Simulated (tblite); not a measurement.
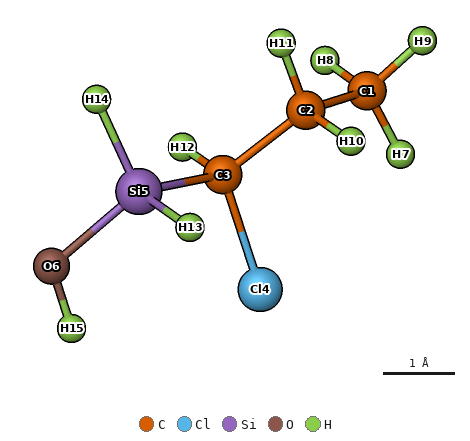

The structure as given in the input (ball-and-stick view, seen at a tilt; atoms are numbered from 1 in the order of the input). Bond lengths as drawn: C–C 1.53 to 1.54 Å, C–Cl 1.79 Å, C–H 1.09 to 1.11 Å, C–Si 1.89 Å, H–O 0.96 Å, H–Si 1.49 Å and O–Si 1.67 Å.

## Run report: C3H9ClOSi, geometry relaxation (part 1 of 3)

The run: geometry relaxation of C3H9ClOSi. Method and program: GFN2-xTB geometry optimisation, gas phase (tblite 0.8.0).

It belongs to a series of runs on one base structure; here: H2 added to a C-C multiple bond.

## Input
```
{"job": {"kind": "relax", "xc": "GFN2-xTB", "basis": "xTB"}, "charge": 0, "multiplicity": 1}
C      2.318300     0.019900     0.161000
C      0.888200     0.551400     0.355600
C     -0.173600    -0.348000    -0.269000
Cl    -0.238600    -1.946100     0.524800
Si    -1.933600     0.343100    -0.198700
O     -3.083900    -0.692800    -0.823800
H      2.467800    -0.927600     0.670600
H      2.533400    -0.110900    -0.897600
H      3.039400     0.734800     0.565300
H      0.703800     0.669500     1.444700
H      0.838600     1.550000    -0.075600
H      0.068300    -0.538800    -1.318500
H     -2.315400     0.646100     1.206000
H     -1.990400     1.612500    -0.974000
H     -3.126700    -1.555100    -0.392800
```

The first line tells a small driver script what to run in tblite; the rest is the geometry in Å.

Hardware: 1 CPU thread, shared host.

Command:
```bash
OMP_NUM_THREADS=1 python <driver script> task.json out
```

## The program's output
```
step      E/eV     max force
  0    -582.46266    1.598
  1    -582.53072    0.686
  2    -582.55883    0.463
  3    -582.56650    0.342
  4    -582.57744    0.325
  5    -582.58457    0.280
  6    -582.59113    0.247
  7    -582.59428    0.130
  8    -582.59644    0.129
  9    -582.59811    0.139
 10    -582.59993    0.132
 11    -582.60155    0.101
 12    -582.60287    0.116
 13    -582.60389    0.100
 14    -582.60474    0.071
 15    -582.60544    0.064
 16    -582.60608    0.065
 17    -582.60668    0.079
 18    -582.60716    0.059
 19    -582.60748    0.042
 20    -582.60772    0.040
 21    -582.60796    0.051
 22    -582.60821    0.050
 23    -582.60845    0.042
 24    -582.60865    0.038
 25    -582.60883    0.040
 26    -582.60899    0.044
 27    -582.60916    0.042
 28    -582.60932    0.038
 29    -582.60947    0.040
 30    -582.60964    0.045
 31    -582.60985    0.044
 32    -582.61008    0.037
 33    -582.61028    0.033
 34    -582.61044    0.029
 35    -582.61058    0.032
 36    -582.61071    0.030
 37    -582.61081    0.021
 38    -582.61086    0.017
 39    -582.61089    0.012
 40    -582.61092    0.013
 41    -582.61095    0.015
 42    -582.61097    0.014
 43    -582.61099    0.010
```

## Trajectory as extended XYZ (Å, eV, eV/Å), 44 frames, from step=0 to step=43
```
15
Properties=species:S:1:pos:R:3:forces:R:3 step=0 energy=-582.46266
C     2.3183    0.0199    0.1610   -0.0860   0.2600   0.0530
C     0.8882    0.5514    0.3556    0.3710  -0.3680   0.6170
C    -0.1736   -0.3480   -0.2690    0.1120   0.4000  -0.2270
Cl   -0.2386   -1.9461    0.5248    0.1820  -0.1650   0.1250
Si   -1.9336    0.3431   -0.1987   -1.5530   0.3760  -0.0060
O    -3.0839   -0.6928   -0.8238    1.0960   0.4510   0.6740
H     2.4678   -0.9276    0.6706   -0.0960  -0.0440  -0.0230
H     2.5334   -0.1109   -0.8976   -0.0250  -0.0380   0.0050
H     3.0394    0.7348    0.5653   -0.1220  -0.0940  -0.0390
H     0.7038    0.6695    1.4447   -0.0360  -0.1550  -0.5440
H     0.8386    1.5500   -0.0756   -0.2210  -0.0230  -0.1810
H     0.0683   -0.5388   -1.3185    0.2540  -0.1230   0.0770
H    -2.3154    0.6461    1.2060    0.2130  -0.1780  -0.3220
H    -1.9904    1.6125   -0.9740   -0.0350  -0.5920   0.0880
H    -3.1267   -1.5551   -0.3928   -0.0550   0.2910  -0.2960
15
Properties=species:S:1:pos:R:3:forces:R:3 step=1 energy=-582.53072
C     2.3170    0.0236    0.1618    0.0170  -0.0250   0.0410
C     0.8935    0.5462    0.3644    0.1340  -0.0270  -0.0210
C    -0.1720   -0.3423   -0.2723   -0.1600   0.3360  -0.0040
Cl   -0.2360   -1.9485    0.5266    0.1510  -0.0490   0.0530
Si   -1.9557    0.3484   -0.1988   -0.5430   0.3860   0.1650
O    -3.0682   -0.6863   -0.8141    0.5580   0.1680   0.3250
H     2.4664   -0.9282    0.6703   -0.0810   0.0270  -0.0560
H     2.5330   -0.1114   -0.8976   -0.0500  -0.0100   0.0380
H     3.0377    0.7335    0.5647   -0.0370  -0.0100   0.0050
H     0.7032    0.6673    1.4370   -0.0750  -0.1330  -0.1470
H     0.8354    1.5497   -0.0782   -0.1750  -0.2180  -0.0460
H     0.0719   -0.5406   -1.3174    0.2450  -0.0950   0.0310
H    -2.3124    0.6436    1.2014    0.1390  -0.1170  -0.1430
H    -1.9909    1.6041   -0.9727   -0.0870  -0.4110  -0.0170
H    -3.1275   -1.5509   -0.3970   -0.0340   0.1780  -0.2240
15
Properties=species:S:1:pos:R:3:forces:R:3 step=2 energy=-582.55883
C     2.3172    0.0237    0.1629    0.0350  -0.0540  -0.0290
C     0.8979    0.5445    0.3657   -0.0710   0.0010  -0.1610
C    -0.1756   -0.3329   -0.2730   -0.1720   0.1420   0.0120
Cl   -0.2318   -1.9502    0.5282    0.1080   0.0890  -0.0080
Si   -1.9736    0.3590   -0.1947    0.2510   0.2880   0.2610
O    -3.0513   -0.6809   -0.8042    0.0750   0.0130  -0.0440
H     2.4642   -0.9277    0.6689   -0.0580  -0.0230  -0.0200
H     2.5317   -0.1118   -0.8966   -0.0400  -0.0070   0.0290
H     3.0364    0.7329    0.5647    0.0070   0.0190   0.0280
H     0.7013    0.6636    1.4318   -0.0710  -0.1020   0.0230
H     0.8305    1.5442   -0.0799   -0.1200  -0.1350  -0.0450
H     0.0787   -0.5433   -1.3164    0.1510  -0.0330   0.1030
H    -2.3083    0.6402    1.1970    0.0520  -0.0310   0.1200
H    -1.9931    1.5923   -0.9729   -0.1290  -0.1450  -0.1620
H    -3.1285   -1.5457   -0.4034   -0.0190  -0.0230  -0.1070
15
Properties=species:S:1:pos:R:3:forces:R:3 step=3 energy=-582.56650
C     2.3177    0.0233    0.1627    0.0000  -0.0400  -0.0150
C     0.8979    0.5436    0.3642   -0.0910  -0.0010  -0.1020
C    -0.1788   -0.3284   -0.2733   -0.0790   0.0330   0.0120
Cl   -0.2290   -1.9492    0.5285    0.0820   0.1200  -0.0180
Si   -1.9745    0.3661   -0.1897    0.2740   0.1040   0.1760
O    -3.0457   -0.6791   -0.8023    0.0520   0.0530  -0.0630
H     2.4627   -0.9281    0.6683   -0.0490  -0.0320  -0.0120
H     2.5308   -0.1120   -0.8960   -0.0220  -0.0110  -0.0050
H     3.0362    0.7330    0.5652    0.0040   0.0120   0.0250
H     0.6997    0.6611    1.4305   -0.0570  -0.0890   0.0210
H     0.8273    1.5411   -0.0812   -0.0970  -0.0700  -0.0570
H     0.0826   -0.5444   -1.3144    0.0980  -0.0090   0.1030
H    -2.3065    0.6389    1.1978    0.0250   0.0050   0.2270
H    -1.9957    1.5871   -0.9755   -0.1340  -0.0360  -0.2080
H    -3.1290   -1.5449   -0.4066   -0.0050  -0.0400  -0.0850
15
Properties=species:S:1:pos:R:3:forces:R:3 step=4 energy=-582.57744
C     2.3179    0.0221    0.1622   -0.0630   0.0030   0.0030
C     0.8961    0.5418    0.3608   -0.0610   0.0050   0.0320
C    -0.1845   -0.3215   -0.2737    0.1110  -0.1360   0.0180
Cl   -0.2230   -1.9447    0.5286    0.0330   0.1180  -0.0060
Si   -1.9713    0.3777   -0.1789    0.1630  -0.1350   0.0200
O    -3.0348   -0.6742   -0.8003    0.0440   0.0450  -0.0150
H     2.4593   -0.9295    0.6672   -0.0330  -0.0380  -0.0010
H     2.5291   -0.1127   -0.8955    0.0050  -0.0150  -0.0450
H     3.0357    0.7333    0.5663   -0.0230  -0.0180   0.0100
H     0.6961    0.6550    1.4283   -0.0330  -0.0570   0.0010
H     0.8202    1.5354   -0.0849   -0.0560   0.0400  -0.0680
H     0.0907   -0.5463   -1.3088    0.0090   0.0250   0.0500
H    -2.3032    0.6371    1.2052    0.0060   0.0480   0.3210
H    -2.0029    1.5788   -0.9848   -0.1290   0.0730  -0.2270
H    -3.1299   -1.5443   -0.4137    0.0280   0.0420  -0.0950
15
Properties=species:S:1:pos:R:3:forces:R:3 step=5 energy=-582.58457
C     2.3169    0.0213    0.1619   -0.0800   0.0200   0.0060
C     0.8940    0.5408    0.3590   -0.0090   0.0250   0.0910
C    -0.1866   -0.3189   -0.2736    0.1990  -0.1950   0.0270
Cl   -0.2180   -1.9395    0.5287    0.0020   0.0610   0.0240
Si   -1.9664    0.3841   -0.1706    0.0340  -0.1800  -0.0480
O    -3.0261   -0.6701   -0.7989    0.0430   0.0810   0.0000
H     2.4562   -0.9312    0.6663   -0.0270  -0.0250  -0.0020
H     2.5279   -0.1135   -0.8958    0.0130  -0.0120  -0.0450
H     3.0348    0.7330    0.5673   -0.0450  -0.0430  -0.0020
H     0.6929    0.6497    1.4268   -0.0200  -0.0230   0.0030
H     0.8141    1.5319   -0.0887   -0.0270   0.0880  -0.0540
H     0.0968   -0.5473   -1.3041   -0.0360   0.0350  -0.0200
H    -2.3005    0.6367    1.2160    0.0230   0.0550   0.2730
H    -2.0104    1.5737   -0.9954   -0.1140   0.0630  -0.1740
H    -3.1300   -1.5426   -0.4208    0.0430   0.0480  -0.0790
15
Properties=species:S:1:pos:R:3:forces:R:3 step=6 energy=-582.59113
C     2.3146    0.0207    0.1616   -0.0580   0.0210  -0.0010
C     0.8917    0.5404    0.3582    0.0450   0.0460   0.0950
C    -0.1854   -0.3194   -0.2728    0.1860  -0.1600   0.0280
Cl   -0.2126   -1.9333    0.5295   -0.0170  -0.0390   0.0710
Si   -1.9605    0.3887   -0.1623   -0.0560  -0.1020  -0.0520
O    -3.0162   -0.6643   -0.7976    0.0010   0.0510   0.0050
H     2.4523   -0.9333    0.6653   -0.0270   0.0000  -0.0090
H     2.5267   -0.1145   -0.8968    0.0080  -0.0040  -0.0200
H     3.0330    0.7319    0.5682   -0.0540  -0.0580  -0.0100
H     0.6890    0.6436    1.4256   -0.0070   0.0230   0.0210
H     0.8070    1.5295   -0.0936    0.0010   0.0970  -0.0160
H     0.1028   -0.5477   -1.2999   -0.0590   0.0300  -0.0970
H    -2.2970    0.6371    1.2320    0.0650   0.0430   0.1240
H    -2.0206    1.5688   -1.0095   -0.0870  -0.0140  -0.0670
H    -3.1293   -1.5402   -0.4297    0.0560   0.0660  -0.0720
15
Properties=species:S:1:pos:R:3:forces:R:3 step=7 energy=-582.59428
C     2.3127    0.0205    0.1613   -0.0210   0.0070  -0.0070
C     0.8913    0.5414    0.3590    0.0460   0.0420   0.0480
C    -0.1818   -0.3224   -0.2718    0.0930  -0.0700   0.0130
Cl   -0.2104   -1.9313    0.5311   -0.0120  -0.0930   0.0900
Si   -1.9578    0.3894   -0.1590   -0.0520  -0.0260  -0.0160
O    -3.0124   -0.6611   -0.7974   -0.0220   0.0630  -0.0150
H     2.4500   -0.9342    0.6646   -0.0310   0.0120  -0.0140
H     2.5263   -0.1150   -0.8975   -0.0040   0.0040   0.0000
H     3.0313    0.7304    0.5685   -0.0340  -0.0470  -0.0060
H     0.6871    0.6414    1.4258    0.0010   0.0460   0.0330
H     0.8039    1.5301   -0.0960    0.0120   0.0660   0.0170
H     0.1044   -0.5473   -1.2998   -0.0510   0.0170  -0.1030
H    -2.2941    0.6380    1.2414    0.0930   0.0260   0.0090
H    -2.0269    1.5662   -1.0171   -0.0680  -0.0710   0.0000
H    -3.1279   -1.5380   -0.4351    0.0510   0.0250  -0.0510
15
Properties=species:S:1:pos:R:3:forces:R:3 step=8 energy=-582.59644
C     2.3112    0.0205    0.1610    0.0080  -0.0040  -0.0090
C     0.8919    0.5429    0.3602    0.0160   0.0200  -0.0020
C    -0.1778   -0.3259   -0.2709   -0.0110   0.0160  -0.0080
Cl   -0.2096   -1.9320    0.5340    0.0020  -0.0990   0.0820
Si   -1.9565    0.3888   -0.1576   -0.0010   0.0290   0.0250
O    -3.0112   -0.6581   -0.7978   -0.0490   0.0310  -0.0220
H     2.4481   -0.9345    0.6640   -0.0350   0.0100  -0.0140
H     2.5260   -0.1152   -0.8979   -0.0160   0.0080   0.0100
H     3.0296    0.7286    0.5686   -0.0010  -0.0240   0.0060
H     0.6860    0.6411    1.4268    0.0080   0.0550   0.0300
H     0.8024    1.5318   -0.0969    0.0150   0.0250   0.0420
H     0.1041   -0.5467   -1.3019   -0.0370   0.0030  -0.0610
H    -2.2906    0.6393    1.2472    0.1070   0.0120  -0.0640
H    -2.0320    1.5636   -1.0216   -0.0530  -0.0990   0.0350
H    -3.1260   -1.5364   -0.4392    0.0460   0.0150  -0.0490
15
Properties=species:S:1:pos:R:3:forces:R:3 step=9 energy=-582.59811
C     2.3101    0.0205    0.1606    0.0200  -0.0080  -0.0050
C     0.8925    0.5443    0.3613   -0.0180  -0.0030  -0.0350
C    -0.1749   -0.3284   -0.2704   -0.0810   0.0600  -0.0170
Cl   -0.2090   -1.9344    0.5376    0.0150  -0.0640   0.0530
Si   -1.9557    0.3885   -0.1563    0.0320   0.0330   0.0350
O    -3.0114   -0.6554   -0.7986   -0.0510   0.0320  -0.0220
H     2.4460   -0.9346    0.6633   -0.0350   0.0010  -0.0110
H     2.5255   -0.1151   -0.8981   -0.0220   0.0110   0.0090
H     3.0284    0.7268    0.5688    0.0300  -0.0010   0.0160
H     0.6855    0.6422    1.4281    0.0150   0.0530   0.0130
H     0.8018    1.5338   -0.0967    0.0160  -0.0080   0.0540
H     0.1029   -0.5461   -1.3046   -0.0260  -0.0090  -0.0030
H    -2.2859    0.6405    1.2504    0.1070   0.0060  -0.0880
H    -2.0367    1.5600   -1.0242   -0.0420  -0.0940   0.0430
H    -3.1236   -1.5348   -0.4431    0.0380  -0.0090  -0.0430
15
Properties=species:S:1:pos:R:3:forces:R:3 step=10 energy=-582.59993
C     2.3091    0.0205    0.1602    0.0180  -0.0040   0.0040
C     0.8928    0.5457    0.3621   -0.0460  -0.0250  -0.0480
C    -0.1730   -0.3301   -0.2703   -0.1140   0.0660  -0.0100
Cl   -0.2078   -1.9380    0.5427    0.0250   0.0030   0.0060
Si   -1.9544    0.3884   -0.1542    0.0530   0.0110   0.0220
O    -3.0121   -0.6513   -0.7996   -0.0520   0.0070  -0.0050
H     2.4429   -0.9347    0.6622   -0.0300  -0.0130  -0.0060
H     2.5245   -0.1149   -0.8983   -0.0230   0.0130   0.0020
H     3.0277    0.7247    0.5693    0.0530   0.0150   0.0220
H     0.6852    0.6442    1.4295    0.0220   0.0430  -0.0130
H     0.8012    1.5359   -0.0956    0.0150  -0.0310   0.0540
H     0.1012   -0.5456   -1.3074   -0.0180  -0.0210   0.0610
H    -2.2785    0.6421    1.2527    0.0960   0.0050  -0.0770
H    -2.0431    1.5541   -1.0267   -0.0300  -0.0610   0.0360
H    -3.1201   -1.5331   -0.4486    0.0320  -0.0080  -0.0470
15
Properties=species:S:1:pos:R:3:forces:R:3 step=11 energy=-582.60155
C     2.3084    0.0205    0.1599    0.0070   0.0020   0.0120
C     0.8923    0.5465    0.3623   -0.0480  -0.0310  -0.0360
C    -0.1731   -0.3306   -0.2703   -0.0920   0.0370   0.0110
Cl   -0.2062   -1.9410    0.5475    0.0250   0.0670  -0.0370
Si   -1.9527    0.3886   -0.1519    0.0340  -0.0280  -0.0140
O    -3.0132   -0.6471   -0.8003   -0.0400   0.0090   0.0120
H     2.4393   -0.9352    0.6611   -0.0220  -0.0210  -0.0030
H     2.5231   -0.1145   -0.8985   -0.0190   0.0140  -0.0030
H     3.0279    0.7230    0.5703    0.0540   0.0160   0.0210
H     0.6852    0.6468    1.4303    0.0230   0.0260  -0.0330
H     0.8007    1.5373   -0.0937    0.0120  -0.0340   0.0390
H     0.0994   -0.5456   -1.3088   -0.0150  -0.0290   0.0960
H    -2.2695    0.6436    1.2538    0.0770   0.0090  -0.0370
H    -2.0499    1.5473   -1.0287   -0.0190  -0.0130   0.0170
H    -3.1162   -1.5314   -0.4550    0.0230  -0.0230  -0.0430
15
Properties=species:S:1:pos:R:3:forces:R:3 step=12 energy=-582.60287
C     2.3078    0.0206    0.1599   -0.0060   0.0050   0.0140
C     0.8911    0.5465    0.3619   -0.0240  -0.0210  -0.0070
C    -0.1747   -0.3304   -0.2700   -0.0330  -0.0020   0.0310
Cl   -0.2042   -1.9422    0.5509    0.0170   0.0990  -0.0580
Si   -1.9511    0.3883   -0.1502   -0.0020  -0.0450  -0.0420
O    -3.0144   -0.6431   -0.8005   -0.0370  -0.0110   0.0270
H     2.4358   -0.9360    0.6601   -0.0120  -0.0210  -0.0030
H     2.5216   -0.1139   -0.8987   -0.0120   0.0140  -0.0030
H     3.0290    0.7217    0.5714    0.0320   0.0030   0.0120
H     0.6855    0.6492    1.4303    0.0170   0.0090  -0.0360
H     0.8004    1.5378   -0.0916    0.0070  -0.0200   0.0130
H     0.0978   -0.5463   -1.3080   -0.0140  -0.0330   0.0930
H    -2.2604    0.6450    1.2543    0.0580   0.0140   0.0070
H    -2.0561    1.5411   -1.0303   -0.0090   0.0320  -0.0020
H    -3.1125   -1.5304   -0.4615    0.0170  -0.0230  -0.0450
15
Properties=species:S:1:pos:R:3:forces:R:3 step=13 energy=-582.60389
C     2.3073    0.0207    0.1601   -0.0120   0.0030   0.0110
C     0.8899    0.5461    0.3614    0.0090   0.0000   0.0180
C    -0.1767   -0.3301   -0.2691    0.0240  -0.0230   0.0390
Cl   -0.2023   -1.9413    0.5523    0.0060   0.0860  -0.0500
Si   -1.9499    0.3876   -0.1496   -0.0430  -0.0350  -0.0510
O    -3.0162   -0.6404   -0.8002   -0.0320  -0.0100   0.0290
H     2.4329   -0.9370    0.6592   -0.0030  -0.0140  -0.0050
H     2.5201   -0.1132   -0.8988   -0.0050   0.0140   0.0010
H     3.0304    0.7208    0.5725    0.0030  -0.0150   0.0020
H     0.6861    0.6513    1.4296    0.0070  -0.0050  -0.0210
H     0.8003    1.5378   -0.0897    0.0010  -0.0010  -0.0140
H     0.0963   -0.5474   -1.3057   -0.0090  -0.0340   0.0610
H    -2.2523    0.6464    1.2546    0.0430   0.0160   0.0320
H    -2.0610    1.5370   -1.0314   -0.0010   0.0570  -0.0130
H    -3.1093   -1.5302   -0.4672    0.0100  -0.0410  -0.0380
```

The GFN2-xTB geometry optimisation behind this (15 atoms in its input) took 0.29 s (wall time) on one thread of Arm Neoverse V1, with a peak memory of 0.18 GiB. The machine was shared with other jobs, which can slow a run.
